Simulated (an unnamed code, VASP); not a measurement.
## Ba2TeS: VASP beside the unnamed code

Wanted: the spread between two codes on one cell, functional and k mesh. The cell is invented: As first built, before any earlier steps moved the atoms (in the runner's words): it takes the BaTe structure with some of its atoms replaced by other elements, volume scaled by an estimate. It may not be a known or stable phase. The cell is taken from a series of VASP runs on this material, whose earlier steps may have relaxed, scaled or displaced it; both programs get it as it stands. Valence electrons are named where the data sets of a main pair hold unlike numbers.

Calculated with the unnamed code; plane waves, with VASP 6.6.1 beside it; band structure at r2SCAN with D4 and single point at r2SCAN with D4.

### 1. Starting point

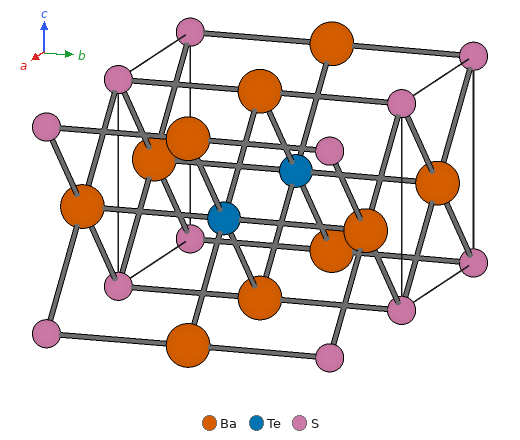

The cell as given, slightly off an axis (barium orange, tellurium blue, sulfur pink). 2×1×1 cells are drawn. Some periodic images of atoms are drawn too.

Coordinates:

```xyz
4
Lattice="4.7976 0.0000 0.0000 0.0000 6.7839 0.0000 0.0000 0.0000 4.7974" Properties=species:S:1:pos:R:3 pbc="T T T"
Ba    2.3988    0.0000    2.3939
Ba    0.0000    3.3920    0.0005
Te    2.3988    3.3920    2.3983
S     0.0000    0.0000    4.7894
```

### 2. VASP: band structure, r2SCAN with D4

The same path points are solved in both programs, so levels can be compared one by one.

Lines of VASP's logs that name or quote its potential files are left out.

File INCAR:

```
SYSTEM = Ba2TeS
PREC = Accurate
ENCUT = 400
EDIFF = 1E-06
NELM = 100
ISMEAR = 0
SIGMA = 0.05
LREAL = .FALSE.
ALGO = Normal
METAGGA = R2SCAN
IVDW = 13
VDW_S6 = 1
VDW_S8 = 0.6018749
VDW_A1 = 0.51559235
VDW_A2 = 5.77342911
LASPH = .TRUE.
NBANDS = 30
LORBIT = 11
LWAVE = .FALSE.
LCHARG = .FALSE.
KPAR = 2
```

File POSCAR:

```
Ba2TeS
1.0
    4.7975877600      0.0000000000      0.0000000000
    0.0000000000      6.7839051900      0.0000000000
    0.0000000000      0.0000000000      4.7974472500
Ba Te S
2 1 1
Direct
    0.5000000000      0.0000000000      0.4989927380
    0.0000000000      0.5000000000      0.0000961200
    0.5000000000      0.5000000000      0.4999141800
    0.0000000000      0.0000000000      0.9983179620
```

File KPOINTS:

```
Automatic mesh
0
Gamma
6 4 6
0 0 0
```

File KPOINTS_OPT:

```
Line mode
16
Line-mode
Reciprocal
  0.00000000   0.00000000   0.00000000 GAMMA
  0.50000000   0.00000000   0.00000000 X

  0.50000000   0.00000000   0.00000000 X
  0.50000000   0.00000000   0.50000000 M

  0.50000000   0.00000000   0.50000000 M
  0.00000000   0.00000000   0.00000000 GAMMA

  0.00000000   0.00000000   0.00000000 GAMMA
  0.00000000   0.50000000   0.00000000 Z

  0.00000000   0.50000000   0.00000000 Z
  0.50000000   0.50000000   0.00000000 R

  0.50000000   0.50000000   0.00000000 R
  0.50000000   0.50000000   0.50000000 A

  0.50000000   0.50000000   0.50000000 A
  0.00000000   0.50000000   0.00000000 Z

  0.50000000   0.00000000   0.00000000 X
  0.50000000   0.50000000   0.00000000 R

  0.50000000   0.00000000   0.50000000 M
  0.50000000   0.50000000   0.50000000 A
```

The projector-augmented-wave data sets are Ba_sv, Te and S (PBE family, release 64).

Command:

```
> mpirun -np 2 vasp_std
```

Numbers of over 12 decimals in the logs are rounded to 6 here.

The log of the run:

```text
[banner, memory and clock lines left out]
running    2 mpi-ranks, on    1 nodes
 distrk:  each k-point on    1 cores,    2 groups
 distr:  one band on    1 cores,    1 groups

 POSCAR found type information on POSCAR BaTeS
 POSCAR found :  3 types and       4 ions
|                                                                             |
|               ----> ADVICE to this user running VASP <----                  |
|                                                                             |
|     You enforced a specific xc type in the INCAR file but a different       |
|     [... a line on the potential file left out ...]
|     I HOPE YOU KNOW WHAT YOU ARE DOING!                                     |
|                                                                             |

 LDA part: xc-table for (None), standard interpolation
 POSCAR, INCAR and KPOINTS ok, starting setup
 FFT: planning ... GRIDC
 FFT: planning ... GRID_SOFT
 FFT: planning ... GRID
 WAVECAR not read
 entering main loop
       N       E                     dE             d eps       ncg     rms          rms(c)
DAV:   1     0.866935934645E+02    0.86694E+02   -0.11036E+04  2880   0.740E+02
DAV:   2    -0.904186934769E+02   -0.17711E+03   -0.16476E+03  3982   0.167E+02
DAV:   3    -0.102145187116E+03   -0.11726E+02   -0.11611E+02  3874   0.441E+01
DAV:   4    -0.102511038440E+03   -0.36585E+00   -0.36512E+00  4282   0.689E+00
DAV:   5    -0.102515812471E+03   -0.47740E-02   -0.47732E-02  3740   0.691E-01    0.622E+00
DAV:   6    -0.948398655757E+02    0.76759E+01   -0.26136E+00  3794   0.720E+00    0.454E+00
DAV:   7    -0.948479164441E+02   -0.80509E-02   -0.72689E-01  3708   0.338E+00    0.288E+00
DAV:   8    -0.948609876963E+02   -0.13071E-01   -0.54557E-02  3262   0.104E+00    0.193E+00
DAV:   9    -0.948707060488E+02   -0.97184E-02   -0.18023E-02  3234   0.716E-01    0.373E-01
DAV:  10    -0.948705622281E+02    0.14382E-03   -0.46098E-04  3862   0.111E-01    0.201E-01
DAV:  11    -0.948710453395E+02   -0.48311E-03   -0.89669E-04  3282   0.154E-01    0.809E-02
DAV:  12    -0.948710127595E+02    0.32580E-04   -0.10085E-04  3288   0.434E-02    0.597E-02
DAV:  13    -0.948710144067E+02   -0.16471E-05   -0.13806E-05  3176   0.126E-02    0.243E-02
DAV:  14    -0.948710204996E+02   -0.60929E-05   -0.11696E-05  3222   0.172E-02    0.507E-03
DAV:  15    -0.948710210915E+02   -0.59190E-06   -0.83889E-07  2708   0.335E-03
   1 F= -.95208589E+02 E0= -.95208589E+02  d E =-.968875E-15
 Start KPOINTS_OPT (optional k-point list driver)
k-point batch [1-48\144]
       N       E                     dE             ncg
DAV:   1    -0.327848666828E+04   -0.27057E+05     2880
DAV:   2    -0.118250478644E+05   -0.85466E+04     3966
DAV:   3    -0.123323359660E+05   -0.50729E+03     3696
DAV:   4    -0.123446541875E+05   -0.12318E+02     4104
DAV:   5    -0.123447878821E+05   -0.13369E+00     3532
DAV:   6    -0.123447923769E+05   -0.44948E-02     3880
DAV:   7    -0.123447925637E+05   -0.18678E-03     3384
DAV:   8    -0.123447925709E+05   -0.72205E-05     2550
DAV:   9    -0.123447925713E+05   -0.39954E-06     2036
[...]
k-point batch [97-144\144]
       N       E                     dE             ncg
DAV:   1    -0.347204486995E+04   -0.36353E+05     2880
DAV:   2    -0.119730818386E+05   -0.85010E+04     3940
DAV:   3    -0.124670215660E+05   -0.49394E+03     3806
DAV:   4    -0.124820241960E+05   -0.15003E+02     4344
DAV:   5    -0.124821557736E+05   -0.13158E+00     3686
DAV:   6    -0.124821587490E+05   -0.29754E-02     4134
DAV:   7    -0.124821588001E+05   -0.51118E-04     3552
DAV:   8    -0.124821588023E+05   -0.21887E-05     2798
DAV:   9    -0.124821588025E+05   -0.18367E-06     2226
```

Parts of OUTCAR (step 2):

```text
ion  position               nearest neighbor table
   1  0.500  0.000  0.499-   4 3.39   4 3.39   3 3.39   3 3.39   4 3.39   4 3.39
   2  0.000  0.500  0.000-   3 3.39   3 3.39   4 3.39   4 3.39   3 3.39   3 3.39
   3  0.500  0.500  0.500-   2 3.39   2 3.39   1 3.39   1 3.39   2 3.39   2 3.39
   4  0.000  0.000  0.998-   1 3.39   1 3.39   2 3.39   2 3.39   1 3.39   1 3.39

  LATTYP: Found a simple orthorhombic cell.
 ALAT       =     4.7974472500
 B/A-ratio  =     1.0000292885
 C/A-ratio  =     1.4140656137

 Subroutine GETGRP returns: Found  4 space group operations
 (whereof  4 operations were pure point group operations)

The static configuration has the point symmetry C_2v.

 Found     48 irreducible k-points:

   k-points           NKPTS =     48   k-points in BZ     NKDIM =     48   number of bands    NBANDS=     30

   dimension x,y,z NGX =    32 NGY =   48 NGZ =   32
   dimension x,y,z NGXF=    64 NGYF=   96 NGZF=   64

   ENCUT  =  400.0 eV  29.40 Ry    5.42 a.u.   7.82 11.06  7.82*2*pi/ulx,y,z

   NELECT =      32.0000    total number of electrons

 k-points in reciprocal lattice and weights: Automatic mesh
   0.00000000  0.00000000  0.00000000       0.007
   0.16666667  0.00000000  0.00000000       0.014
   0.33333333  0.00000000  0.00000000       0.014
   0.50000000  0.00000000  0.00000000       0.007
   0.00000000  0.25000000  0.00000000       0.014
   0.16666667  0.25000000  0.00000000       0.028
   0.33333333  0.25000000  0.00000000       0.028
   0.50000000  0.25000000  0.00000000       0.014
   0.00000000  0.50000000  0.00000000       0.007
[...]
0.33333333  0.50000000  0.50000000       0.014
   0.50000000  0.50000000  0.50000000       0.007

 average (electrostatic) potential at core
       1 -42.3703       2 -42.2887       3 -95.6229       4 -90.4462

 E-fermi :   1.8092

 k-point     1 :       0.0000    0.0000    0.0000
  band No.  band energies     occupation
    ...
     12       1.2426      2.00000
     13       1.2427      2.00000
     14       1.5179      2.00000
     15       1.5506      2.00000
     16       1.5507      2.00000
     17       3.6152      0.00000
     18       5.1270      0.00000
     19       5.2611      0.00000
     20       5.2614      0.00000
     21       5.3593      0.00000
    ...

 k-point     2 :       0.1667    0.0000    0.0000
  band No.  band energies     occupation
    ...
     12       0.7934      2.00000
     13       1.0138      2.00000
     14       1.0470      2.00000
     15       1.2375      2.00000
     16       1.4170      2.00000
     17       4.1742      0.00000
     18       5.2413      0.00000
     19       5.4119      0.00000
     20       5.5662      0.00000
     21       5.8054      0.00000
    ...

 k-point     3 :       0.3333    0.0000    0.0000
  band No.  band energies     occupation
    ...
     12       0.4035      2.00000
     13       0.6205      2.00000
     14       0.7372      2.00000
     15       0.8409      2.00000
     16       1.1735      2.00000
     17       5.3805      0.00000
     18       5.4320      0.00000
     19       5.8509      0.00000
     20       6.1905      0.00000
     21       6.7638      0.00000
    ...

  DFT-D4 for vdW energy calculation

  Edisp (eV):   -0.33757

  Total      -0.03887     0.02820    -0.03826     0.00000     0.00000     0.00000
  in kB      -0.39885     0.28939    -0.39259     0.00000     0.00000     0.00000
  external pressure =       -0.17 kB  Pullay stress =        0.00 kB

  energy-cutoff  :      400.00
  volume of cell :      156.14
      direct lattice vectors                 reciprocal lattice vectors
     4.797587760  0.000000000  0.000000000     0.208438084  0.000000000  0.000000000
     0.000000000  6.783905190  0.000000000     0.000000000  0.147407720  0.000000000
     0.000000000  0.000000000  4.797447250     0.000000000  0.000000000  0.208444189

 POSITION                                       TOTAL-FORCE (eV/Angst)
 -----------------------------------------------------------------------------------
      2.39879      0.00000      2.39389         0.000000      0.000000      0.001119
      0.00000      3.39195      0.00046         0.000000      0.000000     -0.009460
      2.39879      3.39195      2.39831         0.000000      0.000000      0.001495
      0.00000      0.00000      4.78938         0.000000      0.000000      0.006847
 -----------------------------------------------------------------------------------
    total drift:                                0.000000      0.000000      0.000506

  FREE ENERGIE OF THE ION-ELECTRON SYSTEM (eV)
  ---------------------------------------------------
  free  energy   TOTEN  =       -95.2085891533 eV

  energy  without entropy=      -95.2085891533  energy(sigma->0) =      -95.20858915

 total charge
# of ion       s       p       d       tot
------------------------------------------
    1        2.015   5.627   0.219   7.861
    2        2.020   5.629   0.257   7.906
    3        1.348   2.230   0.004   3.583
    4        1.308   2.396   0.000   3.704
--------------------------------------------------
tot          6.690  15.883   0.480  23.053

[... 3 further parts left out ...]
```

Within 0.02 Å the cell has space group P4/mmm; at a tight tolerance a small distortion makes it Pmm2. Spin-orbit coupling is off here; with elements this heavy it splits and shifts levels by tenths of an eV or more. Harder data sets than Ba_sv exist (the GW ones), and pressures, volumes and forces can shift noticeably with them.

### 3. The unnamed code: band structure, r2SCAN with D4

The unnamed code runs on its default PAW (the set named soft_2) files.

The same cell, functional, mesh and smearing now go to the unnamed code, which takes its cutoff from its data sets.

File input.yaml:

```yaml
crystal:
  lattice:
    - [4.79758776, 0.0, 0.0]
    - [0.0, 6.78390519, 0.0]
    - [0.0, 0.0, 4.79744725]
  atoms:
    - { symbol: Ba, position: [0.5, 0.0, 0.498992738] }
    - { symbol: Ba, position: [0.0, 0.5, 9.612e-05] }
    - { symbol: Te, position: [0.5, 0.5, 0.49991418] }
    - { symbol: S, position: [0.0, 0.0, 0.998317962] }
hamiltonian:
  xc: r2scan
  pseudopotentials: { kind: paw }
  dispersion: d4
kpoints:
  mp_grid: { grid: [6, 4, 6] }
  band_path:
    path:
      - [0.0, 0.0, 0.0]
      - [0.13333, 0.0, 0.0]
      - [0.3, 0.0, 0.0]
      - [0.46667, 0.0, 0.0]
      - [0.5, 0.0, 0.1]
      - [0.5, 0.0, 0.26667]
      - [0.5, 0.0, 0.43333]
      - [0.43333, 0.0, 0.43333]
      - [0.26667, 0.0, 0.26667]
      - [0.1, 0.0, 0.1]
      - [0.0, 0.03333, 0.0]
      - [0.0, 0.2, 0.0]
      - [0.0, 0.36667, 0.0]
      - [0.0, 0.5, 0.0]
      - [0.16667, 0.5, 0.0]
      - [0.3, 0.5, 0.0]
      - [0.46667, 0.5, 0.0]
      - [0.5, 0.5, 0.1]
      - [0.5, 0.5, 0.26667]
      - [0.5, 0.5, 0.43333]
      - [0.43333, 0.5, 0.43333]
      - [0.26667, 0.5, 0.26667]
      - [0.1, 0.5, 0.1]
      - [0.5, 0.03333, 0.0]
      - [0.5, 0.2, 0.0]
      - [0.5, 0.36667, 0.0]
      - [0.5, 0.0, 0.5]
      - [0.5, 0.16667, 0.5]
      - [0.5, 0.33333, 0.5]
      - [0.5, 0.5, 0.5]
    npoints: 1
scf:
  occupations: { method: gaussian, width: 0.05 }
  n_extra_bands: 8
output:
  forces: true
  stress: true
  eigenvalues: true
```

Command:

```
> dft run input.yaml --threads 2 --pin off --max-ram 4608MiB --backend cpu --events-out ev --progress --plain --runs-dir out
```

The log of the run:

```text
scf.n_extra_bands = 8 over 21 filled bands (N_el = 42.0): the run solves 29 bands
Engine: dft, aarch64-unknown-linux-gnu
Pseudopotentials: kind: paw
Pseudopotential: Ba, paw, valence charge 10, recommended cutoff 500 eV (meta_gga), Ba.paw
Pseudopotential: Te, paw, valence charge 16, recommended cutoff 500 eV (meta_gga), Te.paw
Pseudopotential: S, paw, valence charge 6, recommended cutoff 500 eV (meta_gga), S.paw
Functional definition: r2SCAN
  parameter k0 = 0.174
  parameter k1 = 0.065
  parameter a1 = 4.9479
  exchange = r2scan_x(k0 = k0, k1 = k1, a1 = a1)
  correlation = r2scan_c
Crystal: 4 atoms, lattice volume = 156.140 Å³
Basis set: ecut = 500 eV, 3989 PW (Γ), exchange–correlation on 144×200×144 points (64 copies of the dense FFT grid, shifted against one another)
Bands: 29, of which v1, the nominal top of the filled ones, is band 21 counted from 1 (20 counted from 0)
Symmetry: 4 space group operations
Space group: Pmm2 (ITA 25), of the structure as read, at distance tolerance 5.4e-5 Å
k-points: 48 of 144 (time reversal used)
Non-local potential: Ba, projectors of the file, l = 0: 3, l = 1: 2, l = 2: 2, l = 3: 2
Non-local potential: Te, projectors of the file, l = 0: 2, l = 1: 2, l = 2: 2, l = 3: 2
Non-local potential: S, projectors of the file, l = 0: 2, l = 1: 2, l = 2: 2
PAW form: soft (Blöchl's): semilocal exchange-correlation on the pseudo side does not see the compensation charge
PAW frozen core: Ba, regenerated for the run's functional (the file was generated under x = pbe(κ = 0.804, μ = 0.219515), c = pbe(β = 0.066725))
PAW frozen core: Te, regenerated for the run's functional (the file was generated under x = pbe(κ = 0.804, μ = 0.219515), c = pbe(β = 0.066725))
PAW frozen core: S, regenerated for the run's functional (the file was generated under x = pbe(κ = 0.804, μ = 0.219515), c = pbe(β = 0.066725))
PAW one-centre angular grid: Ba, 302 points (default); XC on 160 Gauss nodes
PAW one-centre angular grid: Te, 590 points (default); XC on 160 Gauss nodes
PAW one-centre angular grid: S, 302 points (default); XC on 160 Gauss nodes
Initial density: superposition of atomic densities (neutral atoms: chi_scale 0, normalization atom), corrected by the library's trained network
Initial wavefunctions: pseudopotential atomic-orbital guess
Functional: x = r2scan, c = r2scan; τ floored in thin density (d = 2e-4 eV/Å³)
SCF iter   1: F=—  HF=-19838.542785 eV  |F-HF|=—  |Δ(HF+E_count)|=         —  Δρ=3.49e-3  dr2=2.45e-2  dr2_τ=6.49e-3  ethr=1.77e-3  ⟨swp⟩=9.9  Hψ=8208  notcnv=0  defer=7
preconditioner: auto → Resta (q_TF=auto, 2.192 Å⁻¹)  ε∞=2.7  [insulator: Δε(μ)=2.184 eV  Ē_g=12.122 eV  σ=0.050 eV  W_gap=1.00  n_scr=28 (ndim 8)  ℏωp=15.7 eV  f_vac=0.006  D(μ)=0.00/eV (n_scr^D=0)  ε∞_Penn≈2.7]
SCF iter   2: F=—  HF=-19838.628822 eV  |F-HF|=—  |Δ(HF+E_count)|=   8.60e-2  Δρ=1.82e-3  dr2=5.99e-3  dr2_τ=3.27e-4  ethr=5.83e-5  ⟨swp⟩=2.6  Hψ=2859  notcnv=0  defer=122
SCF iter   3: F=—  HF=-19838.627904 eV  |F-HF|=—  |Δ(HF+E_count)|=   9.18e-4  Δρ=3.34e-4  dr2=1.49e-4  dr2_τ=2.28e-5  ethr=1.43e-5  ⟨swp⟩=2.2  Hψ=2308  notcnv=0  defer=122
SCF iter   4: F=—  HF=-19838.627998 eV  |F-HF|=—  |Δ(HF+E_count)|=   9.44e-5  Δρ=1.12e-4  dr2=2.24e-5  dr2_τ=1.23e-6  ethr=3.55e-7  ⟨swp⟩=2.0  Hψ=1910  notcnv=0  defer=122
SCF iter   5: F=—  HF=-19838.628002 eV  |F-HF|=—  |Δ(HF+E_count)|=   4.20e-6  Δρ=2.74e-5  dr2=1.57e-6  dr2_τ=1.29e-7  ethr=5.33e-8  ⟨swp⟩=3.0  Hψ=2281  notcnv=0  defer=122
SCF iter   6: F=—  HF=-19838.628003 eV  |F-HF|=—  |Δ(HF+E_count)|=   1.02e-6  Δρ=8.06e-6  dr2=1.27e-7  dr2_τ=9.29e-9  ethr=3.73e-9  ⟨swp⟩=2.0  Hψ=1818  notcnv=0  defer=122
SCF iter   7: F=-19838.628003 eV  HF=-19838.628003 eV  |F-HF|=1.97e-9  |Δ(HF+E_count)|=   8.36e-8  Δρ=2.81e-6  dr2=1.58e-8  dr2_τ=1.01e-9  ethr=2.38e-10  ⟨swp⟩=11.3  Hψ=7501  notcnv=0
SCF 1 converged in 7 iterations: F = -19838.628003 eV  dr2 = 1.58e-8
  greatest PAW one-centre occupation: 0.997 electrons in one spin orbital (limit 2), on the Te atom at site 2 (counted from 0), in its partial waves of l = 2
NSCF: frozen V_eff on 30 k-points
SCF converged after 7 iterations
Free energy (F): -19838.628003 eV
Harris-Foulkes:  -19838.628003 eV  (|F-HF|=1.97e-9)
Internal energy: -19838.628003 eV  (E = F + TS)
E sigma→0 (E₀):  -19838.628003 eV
Fermi energy:    6.687645 eV
--- Per-component energies (eV) ---
  E_band       = -426.271230
  E_kinetic    = 624.188761
  E_local      = -2447.134936  (includes V_loc(G=0)·N_el)
  E_nonlocal   = -170.670804
  E_hartree    = 1256.613538
  E_xc         = -522.966887
  E_vxc        = -503.418293  (∫ρ·V_xc dr)
  E_paw        = -15799.561069  (= ΣΔE_a)
  E_vpaw       = -468.164549  (= ΣTr[D̂ρ^β])
  E_aug_tail   = -0.000037  (compensation charges beyond the density's cutoff)
  E_vtau       = 25.698618  (kinetic-family band-sum trace: ∫τ·v_τ [+ j·A + Jᵃ·Aᵃ] dr)
  E_ewald      = -2779.074111
  E_disp       = -0.338377  (pairwise vdW)
  E_core_change = 0.315921  (= ΣΔE_core)
  E_smearing   = -0.000000  (= −TS)
  E_closure    = -0.000000  (closes the sum)
  Σ components = -19838.628003   (vs F -19838.628003, Δ=0.00e0)
--- Forces (eV/Å), atoms counted from 1 ---
  atom   1  Ba     0.00000000     0.00000000     0.00121256
  atom   2  Ba    -0.00000000    -0.00000000    -0.00921246
  atom   3  Te    -0.00000000    -0.00000000     0.00144882
  atom   4  S     -0.00000000    -0.00000000     0.00654234
  max |Σ_I F_I| component: 8.74e-6 eV/Å
--- Stress (GPa, compression-positive) ---
       -0.431188       0.000000       0.000000
        0.000000      -0.366279       0.000000
        0.000000       0.000000      -0.430461
  P = ⅓ Tr σ = -0.4093 GPa (-4.093 kbar)
--- Band table (eV; the first three rows and the last of 48) ---
  k-point 0: bands = [... 17 lower, 5.3412, 5.5876, 5.6132, 5.6133, 7.7613, 9.2730, 9.4069, 9.4072, ... 4 higher]
  k-point 1: bands = [... 17 lower, 5.1110, 5.1510, 5.3254, 5.4972, 8.2978, 9.3610, 9.5504, 9.7096, ... 4 higher]
  k-point 2: bands = [... 17 lower, 4.7346, 4.8617, 4.9582, 5.2751, 9.4651, 9.5232, 9.9696, 10.3211, ... 4 higher]
  k-point 47: bands = [... 17 lower, 4.8209, 4.8210, 4.9946, 4.9946, 9.5203, 9.5204, 10.1235, 10.1235, ... 4 higher]
```

Run time: 42 s. Hardware: 2 threads of Arm Neoverse V1, shared host; peak memory 0.71 GiB.

Reading the cycles: dr2 is the Hartree energy of the density residual (eV), the measure of convergence; HF is the Harris–Foulkes estimate of the energy, which meets the free energy F at convergence.

(Continued in part 2 of 2.)

[Lines on the potential files, build, host, timing and source positions are cut from VASP's logs without a mark.]

[Logs are printed without paths, hosts, clocks, repeated set-up lines and the standing remarks that a program may print on its own settings, such as how far it seeks lower states.]

[Hosts, paths, dates, database ids (printed as entryN), source tags and the programs' standing remarks are cut or masked in the printed files.]
